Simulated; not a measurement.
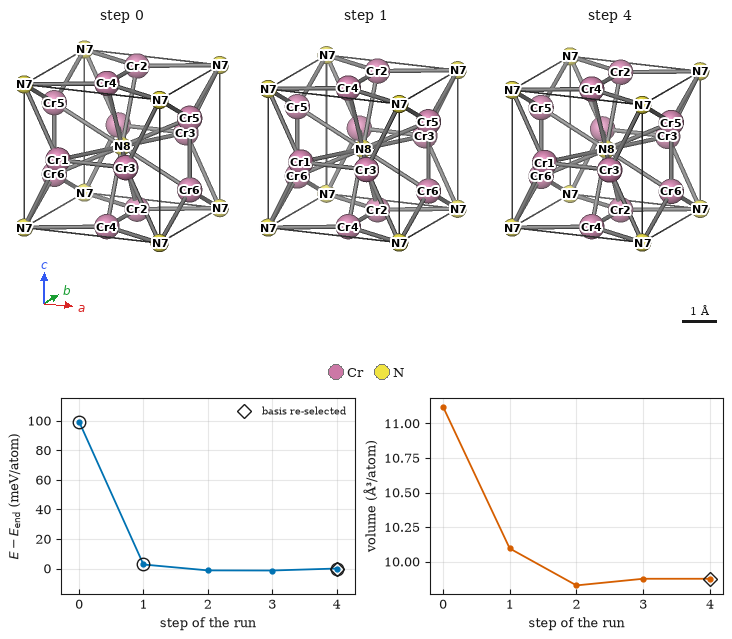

Frames of a relaxation of crystalline Cr$_{3}$N (a generated structure, set up in Pm-3n) (coarse preliminary run), marked on the history of the run. Style: ball-and-stick. Shown: the cell of the calculation, slightly off an axis.

Method: DFT PBE, scalar-relativistic, plane waves, PAW.

Input
```yaml
crystal:
  lattice:
    - [4.46418621, 0.0, 0.0]
    - [0.0, 4.46418621, 0.0]
    - [0.0, 0.0, 4.46418621]
  atoms:
    - { symbol: Cr, position: [0.25, 0.0, 0.5], spin: 3.0 }
    - { symbol: Cr, position: [0.5, 0.75, 0.0], spin: 3.0 }
    - { symbol: Cr, position: [0.75, 0.0, 0.5], spin: 3.0 }
    - { symbol: Cr, position: [0.5, 0.25, 0.0], spin: 3.0 }
    - { symbol: Cr, position: [0.0, 0.5, 0.75], spin: 3.0 }
    - { symbol: Cr, position: [0.0, 0.5, 0.25], spin: 3.0 }
    - { symbol: "N", position: [0.0, 0.0, 0.0] }
    - { symbol: "N", position: [0.5, 0.5, 0.5] }
basis:
  ecutwfc: 420
kpoints:
  mp_grid: { grid: [4, 4, 4] }
hamiltonian:
  xc: pbe
scf:
  occupations: { method: gaussian, width: 0.1 }
  lower_state_search: "off"
output:
  forces: true
  stress: true
  eigenvalues: true
  populations: true
magnetization:
  spin_polarized: true
relax:
  adjacent_minimum: "off"
  f_tol: 0.04
  max_steps: 70
  cell: { stress_tol: 0.4 }
```

Run as
```bash
dft run input.yaml --threads 1 --pin off --max-ram 2560MiB --backend cpu --events-out ev --progress --plain --runs-dir out
```

Describe the path.

Answer. The energy falls by 99.4 meV per atom in 3 accepted moves (4 points after the start). All forces vanish by symmetry, so only the cell relaxes. The pressure goes from −22.86 to −0.21 GPa. At 1 point the geometry stayed and the basis and grid were re-selected for the new cell (energy shift of 1.3 meV per atom at most each time). No atom moves by more than 0.005 Å relative to the cell. The drawn cell changes as follows: a = b = c 4.464 → 4.291 Å (−3.9 %); the volume changes by −11.2 %. Among the contacts that change: Cr1–Cr2 2.734 → 2.628 Å, Cr1–N7 2.496 → 2.399 Å, Cr1–Cr3 2.232 → 2.146 Å. The space group stays Pm-3n (No. 223). The program noted that the starting moments weren't kept. Cost: 47 s on 1 thread of Arm Neoverse V1, on a shared host, peak memory 0.42 GiB. From step 0 to 1: volume −9.2 %, energy −96.7 meV per atom. From step 1 to 4: volume −2.2 %, energy −2.7 meV per atom.

| step | E − E(0), meV/atom | pressure, GPa | volume, Å³/atom | note |
| --- | --- | --- | --- | --- |
| 0 | 0.00 | -22.86 | 11.121 |  |
| 1 | -96.72 | -5.21 | 10.095 |  |
| 2 | -100.70 | 1.17 | 9.828 |  |
| 3 | -100.78 | -0.04 | 9.876 |  |
| 4 | -99.45 | -0.21 | 9.876 | same geometry, new basis |
